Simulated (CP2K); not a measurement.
## Near-edge X-ray absorption of maleic anhydride by TDDFT

Where do the core excitations of maleic anhydride lie (C K edge), and which settings decide that?

Calculated with CP2K 2026.2; linear-response TDDFT with core-valence separation, all-electron GAPW.

## (1) Starting point

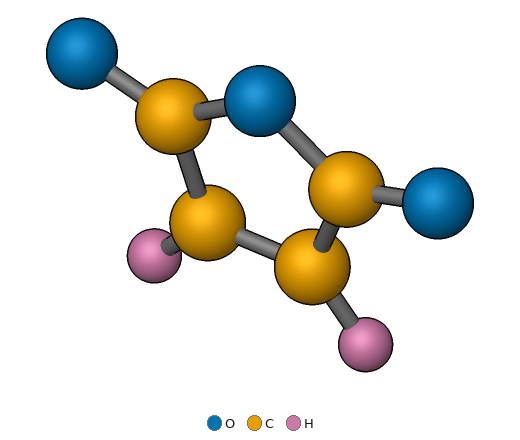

Start, viewed from a free direction; oxygen blue, carbon orange, hydrogen pink.

Bond lengths: O1–C2 1.216 Å, C2–O3 1.348 Å, O3–C4 1.348 Å, C4–O5 1.216 Å, C4–C6 1.455 Å, C2–C7 1.455 Å, C6–C7 1.326 Å, C6–H8 1.075 Å, C7–H9 1.075 Å. Angles: O1–C2–O3 127.0°, O1–C2–C7 125.0°, O3–C2–C7 108.0°, C2–O3–C4 109.1°, O3–C4–O5 127.0°, O3–C4–C6 108.0°, O5–C4–C6 125.0°, C4–C6–C7 107.4°, C4–C6–H8 123.7°, C7–C6–H8 128.9°, C2–C7–C6 107.4°, C2–C7–H9 123.7°, C6–C7–H9 128.9°.

## (2) Geometry

The start structure is a rough guess, built from the bonding pattern.

run.inp

```
&GLOBAL
  PROJECT mol
  RUN_TYPE GEO_OPT
  PRINT_LEVEL LOW
  PREFERRED_DIAG_LIBRARY SCALAPACK
&END GLOBAL
&MOTION
  &GEO_OPT
    OPTIMIZER BFGS
    MAX_ITER 60
    MAX_FORCE 6.0E-4
    MAX_DR 6.0E-3
    RMS_DR 3.0E-3
  &END GEO_OPT
&END MOTION
&FORCE_EVAL
  &DFT
    BASIS_SET_FILE_NAME BASIS_MOLOPT_UZH
    POTENTIAL_FILE_NAME POTENTIAL_UZH
    CHARGE 0
    &MGRID
      CUTOFF 320
      REL_CUTOFF 40
    &END MGRID
    &SCF
      EPS_SCF 1.0E-6
      MAX_SCF 60
    &END SCF
    &XC
      &XC_FUNCTIONAL PBE
      &END XC_FUNCTIONAL
    &END XC
  &END DFT
  &SUBSYS
    &CELL
      ABC 12 12 12
      PERIODIC XYZ
    &END CELL
    &TOPOLOGY
      &CENTER_COORDINATES
      &END CENTER_COORDINATES
    &END TOPOLOGY
    &COORD
      O     2.442800    0.305400    0.195300
      C     1.229400    0.286800    0.122300
      O     0.392800    1.334400    0.263300
      C    -0.877500    0.908700    0.113600
      O    -1.886800    1.583500    0.177400
      C    -0.845300   -0.522800   -0.142800
      C     0.426900   -0.898400   -0.137600
      H    -1.725400   -1.119700   -0.301000
      H     0.843000   -1.877900   -0.290400
    &END COORD
    &KIND O
      BASIS_SET TZV2P-MOLOPT-PBE-GTH-q6
      POTENTIAL GTH-PBE-q6
    &END KIND
    &KIND C
      BASIS_SET TZV2P-MOLOPT-PBE-GTH-q4
      POTENTIAL GTH-PBE-q4
    &END KIND
    &KIND H
      BASIS_SET TZV2P-MOLOPT-PBE-GTH-q1
      POTENTIAL GTH-PBE-q1
    &END KIND
  &END SUBSYS
&END FORCE_EVAL
```

Command:

```console
$ OMP_NUM_THREADS=4 cp2k.psmp -i run.inp -o run.out
```

Numbers of over 12 decimals in the logs are rounded to 6 here.

Output:

```text
 [... set-up and first SCF ...]
    22 DIIS/Diag.  0.44E-06    1.2     0.00000031       -71.9834365999 -1.31E-12
  *** SCF run converged in    22 steps ***
  Electronic density on regular grids:        -35.9999999657        0.0000000343
  Core density on regular grids:               35.9999999982       -0.0000000018
  Total charge density on r-space grids:        0.0000000325
  Total charge density g-space grids:           0.0000000325
  Overlap energy of the core charge distribution:               2.92262e-06
[...]
Total charge density on r-space grids:        0.0000001019
  Total charge density g-space grids:           0.0000001019
  Overlap energy of the core charge distribution:               2.53294e-06
  Self energy of the core charge distribution:               -180.764476
  Core Hamiltonian energy:                                     52.967918
  Hartree energy:                                              73.874078
  Exchange-correlation energy:                                -18.071141
  Total energy:                                               -71.993619
 ENERGY| Total FORCE_EVAL ( QS ) energy [hartree]            -71.993619
```

Wall time 5 min (4 threads of Arm Neoverse N1, shared host); peak memory 1.1 GiB.

The optimisation converged. Bond lengths (Å): O1–C2 1.207, C2–O3 1.417, C2–C7 1.486, O3–C4 1.420, C4–O5 1.207, C4–C6 1.487, C6–C7 1.340, C–H 1.086.

## (3) C K edge, PBEh(45%), aug-cc-pVDZ

One atom of each bonding pattern is excited: C2 (bonded to C and 2 O), counted 2 times and C6 (bonded to 2 C and H), counted 2 times.

run.inp

```
&GLOBAL
  PROJECT mol
  RUN_TYPE ENERGY
  PRINT_LEVEL LOW
  PREFERRED_DIAG_LIBRARY SCALAPACK
&END GLOBAL
&FORCE_EVAL
  &DFT
    BASIS_SET_FILE_NAME EMSL_BASIS_SETS
    POTENTIAL_FILE_NAME POTENTIAL
    AUTO_BASIS RI_XAS MEDIUM
    CHARGE 0
    &MGRID
      CUTOFF 300
      REL_CUTOFF 50
      NGRIDS 5
    &END MGRID
    &QS
      METHOD GAPW
    &END QS
    &POISSON
      PERIODIC NONE
      PSOLVER WAVELET
    &END POISSON
    &SCF
      SCF_GUESS ATOMIC
      EPS_SCF 1.0E-07
      MAX_SCF 60
    &END SCF
    &XC
      &XC_FUNCTIONAL
        &HYB_GGA_XC_PBEH
          _BETA 0.45
        &END HYB_GGA_XC_PBEH
      &END XC_FUNCTIONAL
      &HF
        FRACTION 0.45
        &MEMORY
          MAX_MEMORY 6000
        &END MEMORY
      &END HF
    &END XC
    &XAS_TDP
      &DONOR_STATES
        DEFINE_EXCITED BY_INDEX
        ATOM_LIST 2 6
        STATE_TYPES 1s 1s
        N_SEARCH 7
        LOCALIZE
      &END DONOR_STATES
      TAMM_DANCOFF T
      N_EXCITED 30
      GRID C 150 200
      &KERNEL
        RI_REGION 3
        &XC_FUNCTIONAL
          &HYB_GGA_XC_PBEH
            _BETA 0.45
          &END HYB_GGA_XC_PBEH
        &END XC_FUNCTIONAL
        &EXACT_EXCHANGE
          FRACTION 0.45
        &END EXACT_EXCHANGE
      &END KERNEL
    &END XAS_TDP
    &LOCALIZE
    &END LOCALIZE
  &END DFT
  &SUBSYS
    &CELL
      ABC 13 13 13
      PERIODIC NONE
    &END CELL
    &TOPOLOGY
      &CENTER_COORDINATES
      &END CENTER_COORDINATES
    &END TOPOLOGY
    &COORD
      O     2.472128    0.321985    0.198534
      C     1.269748    0.250444    0.119402
      O     0.423285    1.375241    0.284035
      C    -0.911846    0.920329    0.119714
      O    -1.868291    1.653120    0.198919
      C    -0.866480   -0.541496   -0.150527
      C     0.414342   -0.934341   -0.150755
      H    -1.769798   -1.123202   -0.309661
      H     0.836912   -1.922079   -0.309661
    &END COORD
    &KIND O
      BASIS_SET aug-cc-pVDZ
      POTENTIAL ALL
    &END KIND
    &KIND C
      BASIS_SET aug-cc-pVDZ
      POTENTIAL ALL
    &END KIND
    &KIND H
      BASIS_SET aug-cc-pVDZ
      POTENTIAL ALL
    &END KIND
  &END SUBSYS
&END FORCE_EVAL
```

Output:

```text
[banner, memory and clock lines left out]
 [... set-up lines ...]
 [... banner ...]
 TOTAL NUMBERS AND MAXIMUM NUMBERS
  Total number of            - Atomic kinds:                                   3
                             - Atoms:                                          9
                             - Shell sets:                                    66
                             - Shells:                                        73
                             - Primitive Cartesian functions:                133
                             - Cartesian basis functions:                    193
                             - Spherical basis functions:                    179
  Maximum angular momentum of the orbital basis functions:                     2
 SCF PARAMETERS         Density guess:                                    ATOMIC
                        max_scf:                                              60
                        max_scf_history:                                       0
                        max_diis:                                              4
                        eps_scf:                                        1.00E-07
                        eps_scf_history:                                0.00E+00
                        eps_diis:                                       1.00E-01
                        eps_eigval:                                     1.00E-05
                        level_shift [a.u.]:                             0.000000
                        Mixing method:                           DIRECT_P_MIXING
                        No outer SCF
 Extrapolation method: initial_guess
 Number of electrons:                                                         50
 Number of occupied orbitals:                                                 25
 Number of molecular orbitals:                                                25
 Number of orbital functions:                                                179
 Number of independent orbital functions:                                    179
 SCF WAVEFUNCTION OPTIMIZATION
  Step     Update method      Time    Convergence         Total energy    Change
     1 P_Mix/Diag. 0.40E+00   11.5     1.02827920      -380.7572897324 -3.81E+02
     2 P_Mix/Diag. 0.40E+00    2.9     0.56524717      -379.8103238299  9.47E-01
     3 P_Mix/Diag. 0.40E+00    2.8     0.29621140      -379.3795546194  4.31E-01
     4 P_Mix/Diag. 0.40E+00    2.8     0.15746514      -379.1723120054  2.07E-01
     5 P_Mix/Diag. 0.40E+00    2.8     0.08743233      -379.0670005275  1.05E-01
     6 DIIS/Diag.  0.51E-02    2.8     0.07563058      -379.0109021870  5.61E-02
     7 DIIS/Diag.  0.19E-02    2.8     0.00166857      -378.9374404468  7.35E-02
     8 DIIS/Diag.  0.97E-03    2.8     0.00212799      -378.9374478348 -7.39E-06
     9 DIIS/Diag.  0.11E-02    2.9     0.00094744      -378.9374488800 -1.05E-06
    10 DIIS/Diag.  0.29E-03    2.8     0.00037250      -378.9374495884 -7.08E-07
    11 DIIS/Diag.  0.57E-04    2.7     0.00004046      -378.9374497013 -1.13E-07
    12 DIIS/Diag.  0.25E-04    3.0     0.00001201      -378.9374497046 -3.34E-09
    13 DIIS/Diag.  0.20E-04    2.9     0.00000689      -378.9374497047 -1.20E-10
    14 DIIS/Diag.  0.19E-05    2.9     0.00000164      -378.9374497049 -1.61E-10
    15 DIIS/Diag.  0.79E-06    2.9     0.00000046      -378.9374497049 -2.79E-12
    16 DIIS/Diag.  0.37E-06    2.9     0.00000031      -378.9374497049 -5.68E-13
    17 DIIS/Diag.  0.21E-06    2.8     0.00000011      -378.9374497049  1.14E-13
    18 DIIS/Diag.  0.85E-07    2.8     0.00000002      -378.9374497049  0.00E+00
  *** SCF run converged in    18 steps ***
  Electronic density on regular grids:        -37.0510819857       12.9489180143
  Core density on regular grids:               50.0000000000        0.0000000000
  Hard and soft densities (Lebedev):         -238.1265804733     -225.1776617177
  Total Rho_soft + Rho1_hard - Rho1_soft      -50.0000007413
  Total charge density (r-space):              -0.0000007413
  Total Rho_soft + Rho0_soft (g-space):        -0.0000008286
  Overlap energy of the core charge distribution:               1.04097e-05
  Self energy of the core charge distribution:               -338.002295
  Core Hamiltonian energy:                                    -48.219437
  Hartree energy:                                             112.326353
  Exchange-correlation energy:                                -11.065486
  Hartree-Fock Exchange energy:                               -20.708762
  GAPW| Exc from hard and soft atomic rho1:                   -15.929243
  GAPW| local Eh = 1 center integrals:                        -57.338590
  Total energy:                                              -378.937450
  !===========================================================================!
  !                              XAS TDP                                      !
  !    Starting TDDFPT driven X-rays absorption spectroscopy calculations     !
  !===========================================================================!
  # Create and initialize the XAS_TDP environment
 LOCALIZE| The spread relative to a set of orbitals is computed
 LOCALIZE| Orbitals to be localized: Those with index between          1 and        7
 LOCALIZE| Spread defined by the Berry phase operator
 LOCALIZE| Optimal unitary transformation generated by Jacobi algorithm
  XAS_TDP| Reference calculation: Restricted Closed-Shell Kohn-Sham
  XAS_TDP| Tamm-Dancoff Approximation (TDA): On
  XAS_TDP| Transition Dipole Representation: VELOCITY
  XAS_TDP| EPS_PGF_XAS: 1.0E-05 (= EPS_PGF_ORB)
  XAS_TDP| EPS_FILTER: 1.0E-10
  XAS_TDP| Radial Grid(s) Info: Kind,  na,  nr
                                   C, 150, 200
  XAS_TDP| RI Region's Radius:  3.00 Ang
  XAS_TDP| XC Kernel Functional(s) used for the kernel:
 [... set-up lines ...]
  XAS_TDP| Exact Exchange Kernel: Yes
  EXACT_EXCHANGE| Scale: 0.450
  EXACT_EXCHANGE| Potential : Coulomb
  EXACT_EXCHANGE| EPS_SCREENING: 1.0E-08
  XAS_TDP| Overlap matrix occupation:  1.00
  # Localizing core orbitals for better identification
    Spread Functional     sum_in -w_i ln(|z_in|^2)    sum_in w_i(1-|z_in|^2)
                          sum_in w_i(1-|z_in|^2)/n
    Initial Spread (Berry) :                 3.7593390506        3.6156841274
                                             0.5165263039
    Localization by iterative Jacobi rotation
    Localization  for spin   1 converged in      3 iterations
    Spread Functional     sum_in -w_i ln(|z_in|^2)    sum_in w_i(1-|z_in|^2)
                          sum_in w_i(1-|z_in|^2)/n
    Total Spread (Berry) :                   0.5540641014        0.5535485945
                                             0.0790783706
  # Diagonalize localized MOs wrt the KS matrix in the subspace of each excited
    atom for better donor state identification.
  # Assign the relevant subset of the    7  lowest energy MOs to excited atoms
                    Associated    Associated        Distance to   MO spread (Ang^2)
  Spin  MO index    atom index     atom kind    MO center (Ang)   -w_i ln(|z_ij|^2)
     1         5             2             C          9.065E-05           2.754E-02
     1         6             6             C          2.994E-05           2.757E-02
  # Integrating the xc kernel on the atomic grids ...
      Excited atom, natoms in RI_REGION:
                 2                    7
                 6                    8
  # Computing the RI 3-center Coulomb integrals ...
  # Computing the RI 3-center Exchange integrals for batch    1(/   1) of 2 atoms of kind: C
  # Start of calculations for donor state of type 1s for atom   2 of kind C
    The following localized MO(s) have been associated with the donor state(s)
    based on the overlap with the components of a minimal STO basis:
                                             Spin   MO index     overlap(sum)
                                                1          5          0.99836
    The next best overlap for spin 1 is 0.00000 for MO with index    1
    Mulliken population analysis retricted to the associated MO(s) yields:
                                                  Spin  MO index     charge
                                                     1         5      0.999
    Calculations done:
    First singlet XAS excitation energy (eV):                283.021571
  # Start of calculations for donor state of type 1s for atom   6 of kind C
    The following localized MO(s) have been associated with the donor state(s)
    based on the overlap with the components of a minimal STO basis:
                                             Spin   MO index     overlap(sum)
                                                1          6          0.98346
    The next best overlap for spin 1 is 0.00000 for MO with index    1
    Mulliken population analysis retricted to the associated MO(s) yields:
                                                  Spin  MO index     charge
                                                     1         6      0.982
    Calculations done:
    First singlet XAS excitation energy (eV):                280.377573
  !===========================================================================!
  !     End of TDDFPT driven X-rays absorption spectroscopy calculations      !
  !===========================================================================!
 ENERGY| Total FORCE_EVAL ( QS ) energy [hartree]           -378.937450
```

It took 73 s on 4 threads; peak memory 2 GiB.

179 basis functions. The leading line of an atom is its first one with 35 % of the strongest within 2.5 eV of its lowest line over the strength cut. The first lines with a strength over 0.0015, states within 0.01 eV together:

```tsv
atom	energy (eV)	states	strength, one atom
C2 (bonded to C and 2 O), 2 alike	283.02	1	0.0559
	286.93	1	0.0245
	288.67	1	0.0122
	289.74	2	0.0048
	290.01	1	0.0069
	290.11	1	0.0273
	290.69	1	0.0250
C6 (bonded to 2 C and H), 2 alike	280.38	1	0.0435
	285.27	1	0.0148
	285.64	1	0.0119
	286.59	1	0.0114
	286.74	1	0.0032
	287.31	1	0.0033
	287.58	1	0.0057
```

On this uncorrected scale the thresholds (GW2X ionisation energy less its shift, from the run below) lie at C2 290.9 and C6 288.1 eV; lines above them are discretised continuum.

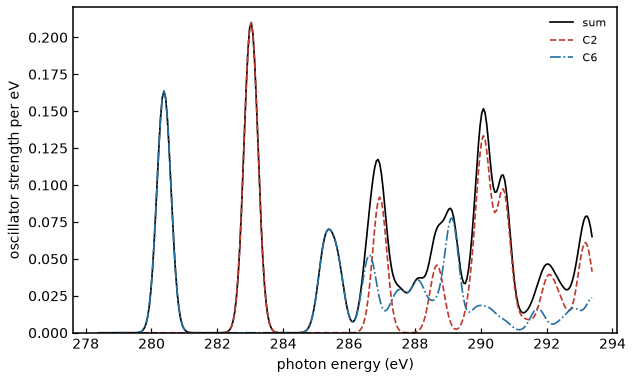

The C K spectrum of all atoms, Gaussian full width 0.5 eV.

[end of part 1 of 2]

[Banner, clock and machine lines of the logs are left out without a mark of their own.]

[Logs are printed without paths, hosts, clocks, repeated set-up lines and the standing remarks that a program may print on its own settings, such as how far it seeks lower states.]

[Hosts, paths, dates, database ids (printed as entryN), source tags and the programs' standing remarks are cut or masked in the printed files.]
